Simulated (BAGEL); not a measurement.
**RI-MP2/def2-SVP (density fitting with qzvpp-jkfit) run of CH6BNS (SMILES CB(N)S)**

Aim: the energy change on altering one bond length of CH6BNS at RI-MP2/def2-SVP (density fitting with qzvpp-jkfit), from 2 runs. 

Program for the calculation: BAGEL 1.2.2.

4 further runs of the same task are left out: 1 that didn't finish, 3 set aside as unsound or not needed.

## (1) Starting point

CH6BNS: 10 atoms, total charge 0, spin state singlet. As SMILES, `CB(N)S`. The coordinates come from a PBE0-D4/def2-TZVP relaxation. This is one conformer, not always the lowest.

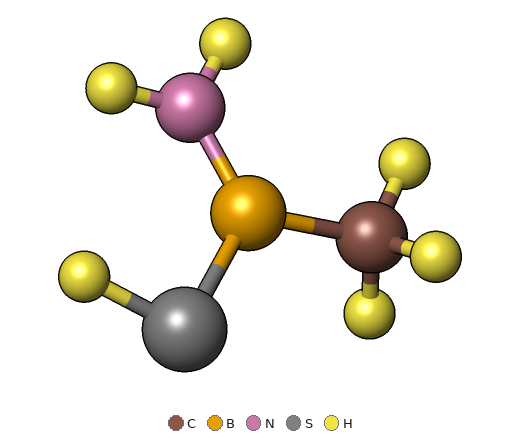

The structure, seen from a chosen angle (carbon brown, boron amber, nitrogen pink, sulfur grey, hydrogen yellow).

## (2) A single-point energy at RI-MP2/def2-SVP (density fitting with qzvpp-jkfit)

input.json

```json
{ "bagel": [

{
  "title": "molecule",
  "basis": "svp",
  "df_basis": "qzvpp-jkfit",
  "angstrom": true,
  "geometry": [
    { "atom": "C", "xyz": [      -1.111500,       0.588600,      -0.593000 ] },
    { "atom": "B", "xyz": [       0.213000,      -0.098400,      -0.096700 ] },
    { "atom": "N", "xyz": [       0.460300,      -0.315600,       1.261000 ] },
    { "atom": "S", "xyz": [       1.413000,      -0.599800,      -1.381900 ] },
    { "atom": "H", "xyz": [      -0.893600,       1.492900,      -1.168800 ] },
    { "atom": "H", "xyz": [      -1.774100,       0.868200,       0.230100 ] },
    { "atom": "H", "xyz": [      -1.669900,      -0.074100,      -1.260900 ] },
    { "atom": "H", "xyz": [       1.288600,      -0.750600,       1.627000 ] },
    { "atom": "H", "xyz": [      -0.199100,      -0.039600,       1.968000 ] },
    { "atom": "H", "xyz": [       2.356400,      -1.123000,      -0.581800 ] }
  ]
},

{ "title": "hf" },

{ "title": "mp2", "ncore": 8 }

]}
```

Run with:

```console
$ BAGEL_NUM_THREADS=1 BAGEL input.json > input.out
```

Output:

```text
* using 1 threads per process

  ===============================================================
  ===============================================================

  *** Geometry ***

  { "atom" : "C", "xyz" : [     -2.100431,      1.112293,     -1.120608 ] },
  { "atom" : "B", "xyz" : [      0.402512,     -0.185949,     -0.182737 ] },
  { "atom" : "N", "xyz" : [      0.869841,     -0.596398,      2.382945 ] },
  { "atom" : "S", "xyz" : [      2.670183,     -1.133458,     -2.611413 ] },
  { "atom" : "H", "xyz" : [     -1.688659,      2.821172,     -2.208712 ] },
  { "atom" : "H", "xyz" : [     -3.352563,      1.640660,      0.434826 ] },
  { "atom" : "H", "xyz" : [     -3.155654,     -0.140029,     -2.382756 ] },
  { "atom" : "H", "xyz" : [      2.435101,     -1.418428,      3.074584 ] },
  { "atom" : "H", "xyz" : [     -0.376244,     -0.074833,      3.718981 ] },
  { "atom" : "H", "xyz" : [      4.452951,     -2.122162,     -1.099443 ] },

  Number of auxiliary basis functions:      463

  Since a DF basis is specified, we compute 2- and 3-index integrals:
    o Being stored without compression. Storage requirement is 0.030 GB

  Number of basis functions:       90
  Number of electrons      :       40

    * METHOD: MOLECULE                             1.71

  *** RHF ***

  === Nuclear Repulsion ===
   146.4284421842

      * DIIS with orbital gradients will be used.

  === RHF iteration (svp) ===
      0       -517.69824844          0.01821666           0.43
      1       -517.86125664          0.00941951           0.21
      2       -517.90204394          0.00153809           0.37
      3       -517.90388034          0.00043531           0.57
      4       -517.90399463          0.00007910           0.14
      5       -517.90400181          0.00002290           0.15
      6       -517.90400247          0.00000808           0.19
      7       -517.90400255          0.00000222           0.16
      8       -517.90400256          0.00000076           0.17
      9       -517.90400256          0.00000022           0.15
     10       -517.90400256          0.00000005           0.17
     11       -517.90400256          0.00000002           0.13
     12       -517.90400256          0.00000001           0.16
    * SCF iteration converged.

    * Permanent dipole moment:
           (    0.040804,     0.057366,    -1.082766) a.u.

    * METHOD: HF                                   4.57

  *** RHF ***

  === Nuclear Repulsion ===
   146.4284421842

      * DIIS with orbital gradients will be used.

  === RHF iteration (svp) ===
      0       -517.90400256          0.00000000           0.34
    * SCF iteration converged.

    * Permanent dipole moment:
           (    0.040804,     0.057366,    -1.082766) a.u.

  === DF-MP2 calculation ===

    * freezing 8 orbitals
    * 3-index integral transformation done
    * assembly done

      MP2 correlation energy:   -0.5330484824      0.23

      MP2 total energy:       -518.4370510460

    * METHOD: MP2                                  1.06

  ===============================================================
```

Wall time 8.3 s (1 thread of Intel Xeon at 2.50GHz (Skylake/Cascade Lake), shared host).

## (3) The distorted shape

input.json

```json
{ "bagel" : [

{
  "title" : "molecule",
  "basis" : "svp",
  "df_basis" : "qzvpp-jkfit",
  "angstrom" : true,
  "geometry" : [
    { "atom" : "C", "xyz" : [   -0.944001,    0.787386,   -0.392655 ] },
    { "atom" : "B", "xyz" : [    0.380499,    0.100386,    0.103645 ] },
    { "atom" : "N", "xyz" : [    0.627799,   -0.116814,    1.461345 ] },
    { "atom" : "S", "xyz" : [    1.580499,   -0.401014,   -1.181555 ] },
    { "atom" : "H", "xyz" : [   -0.726101,    1.691686,   -0.968455 ] },
    { "atom" : "H", "xyz" : [   -1.606601,    1.066986,    0.430445 ] },
    { "atom" : "H", "xyz" : [   -1.669900,   -0.074100,   -1.260900 ] },
    { "atom" : "H", "xyz" : [    1.456099,   -0.551814,    1.827345 ] },
    { "atom" : "H", "xyz" : [   -0.031601,    0.159186,    2.168345 ] },
    { "atom" : "H", "xyz" : [    2.523899,   -0.924214,   -0.381455 ] }
  ]
},
{
  "title" : "hf"
},
{
  "title" : "mp2",
  "ncore" : 8
}

]}
```

Run with:

```console
$ BAGEL_NUM_THREADS=1 BAGEL input.json > input.out
```

Output:

```text
* using 1 threads per process

  ===============================================================
  ===============================================================

  *** Geometry ***

  { "atom" : "C", "xyz" : [     -1.783903,      1.487944,     -0.742010 ] },
  { "atom" : "B", "xyz" : [      0.719039,      0.189702,      0.195861 ] },
  { "atom" : "N", "xyz" : [      1.186368,     -0.220746,      2.761542 ] },
  { "atom" : "S", "xyz" : [      2.986710,     -0.757807,     -2.232815 ] },
  { "atom" : "H", "xyz" : [     -1.372132,      3.196823,     -1.830115 ] },
  { "atom" : "H", "xyz" : [     -3.036036,      2.016311,      0.813423 ] },
  { "atom" : "H", "xyz" : [     -3.155654,     -0.140029,     -2.382756 ] },
  { "atom" : "H", "xyz" : [      2.751628,     -1.042777,      3.453182 ] },
  { "atom" : "H", "xyz" : [     -0.059717,      0.300818,      4.097578 ] },
  { "atom" : "H", "xyz" : [      4.769478,     -1.746511,     -0.720845 ] },

  Number of auxiliary basis functions:      463

  Since a DF basis is specified, we compute 2- and 3-index integrals:
    o Being stored without compression. Storage requirement is 0.030 GB

  Number of basis functions:       90
  Number of electrons      :       40

    * METHOD: MOLECULE                             1.82

  *** RHF ***

  === Nuclear Repulsion ===
   145.3396107862

      * DIIS with orbital gradients will be used.

  === RHF iteration (svp) ===
      0       -517.65441085          0.01810155           0.33
      1       -517.81679809          0.00977063           0.25
      2       -517.86133826          0.00153658           0.17
      3       -517.86333389          0.00035824           0.34
      4       -517.86342429          0.00008980           0.68
      5       -517.86343300          0.00002602           0.49
      6       -517.86343389          0.00000896           0.27
      7       -517.86343400          0.00000225           0.59
      8       -517.86343400          0.00000077           0.49
      9       -517.86343401          0.00000025           0.39
     10       -517.86343401          0.00000006           0.47
     11       -517.86343401          0.00000003           0.24
     12       -517.86343401          0.00000001           0.41
    * SCF iteration converged.

    * Permanent dipole moment:
           (   -0.026487,    -0.009117,    -1.159647) a.u.

    * METHOD: HF                                   7.05

  *** RHF ***

  === Nuclear Repulsion ===
   145.3396107862

      * DIIS with orbital gradients will be used.

  === RHF iteration (svp) ===
      0       -517.86343401          0.00000000           0.23
    * SCF iteration converged.

    * Permanent dipole moment:
           (   -0.026487,    -0.009117,    -1.159647) a.u.

  === DF-MP2 calculation ===

    * freezing 8 orbitals
    * 3-index integral transformation done
    * assembly done

      MP2 correlation energy:   -0.5358825464      0.17

      MP2 total energy:       -518.3993165515

    * METHOD: MP2                                  0.80

  ===============================================================
```

It took 11 s on 1 thread of Intel Xeon at 2.50GHz (Skylake/Cascade Lake), shared host.

## (4) What came out

Level: RI-MP2/def2-SVP (density fitting with qzvpp-jkfit), 8 core orbitals frozen.

```
                                                         quantity          value
                                        first shape: total energy  -518.43705 Eh
         first shape: correlation energy (8 core orbitals frozen)     -533.0 mEh
                                    distorted shape: total energy  -518.39932 Eh
     distorted shape: correlation energy (8 core orbitals frozen)     -535.9 mEh
energy change with the C1–H7 bond stretched from 1.094 to 1.422 Å       1.027 eV
```

**Reading.** With the C1–H7 bond stretched from 1.094 to 1.422 Å the energy rises by 1.03 eV (24 kcal/mol). The first shape isn't relaxed at this level, so the change isn't measured from a minimum.
